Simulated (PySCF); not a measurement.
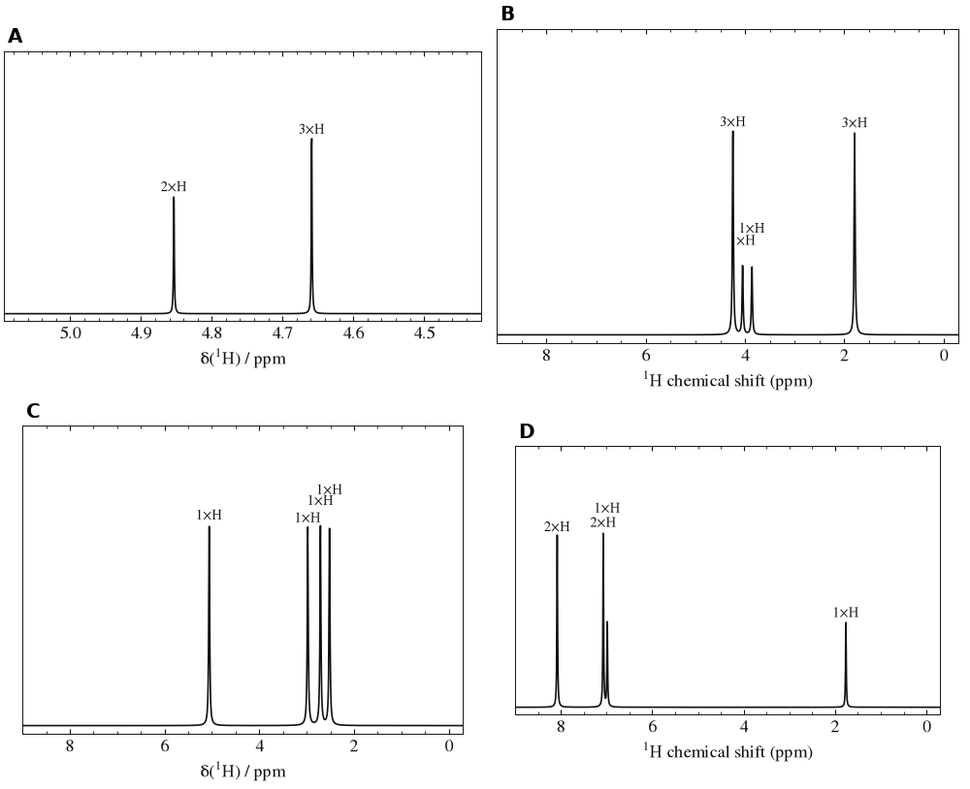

GIAO shifts, WP04/pcSseg-2 in PySCF 2.14.0, at a PBE0-D3(BJ)/def2-SVP geometry (no frequency check), against TMS for ¹H computed at the same level. Gas phase, fully decoupled, line heights follow the number of nuclei, widths are arbitrary (no quadrupolar broadening); values of one conformer, averaged over methyl-type rotors and exact or near symmetry; other conformers aren't averaged in.

Pair each panel with its molecule.
1. C₃H₄F₂O, SMILES FC(F)[C@@H]1CO1
2. GeSiH₅OCl, SMILES Cl[SiH2][O][GeH3], singlet
3. C₃H₈OSi, SMILES C=C(C)O[SiH3]
4. C₃H₆B₂, SMILES BBC1C=C1

A: 2 (4.85 (2 H), 4.66 (3 H) ppm)
B: 3 (4.24 (3 H), 4.05 (1 H), 3.86 (1 H), 1.79 (3 H) ppm)
C: 1 (5.06 (1 H), 2.98 (1 H), 2.71 (1 H), 2.52 (1 H) ppm)
D: 4 (8.08 (2 H), 7.07 (2 H), 6.99 (1 H), 1.76 (1 H) ppm)

Caveats, for all or some of the runs: relativity, spin-orbit coupling included, is left out, which matters for Ge nuclei and their neighbours.

Time and hardware: 4 timed runs behind this (WP04/pcSseg-2 NMR shielding; inputs of 9 to 13 atoms) took 23 to 40 s of wall time each, on one thread of Arm Neoverse V2. The hosts were shared with other jobs.
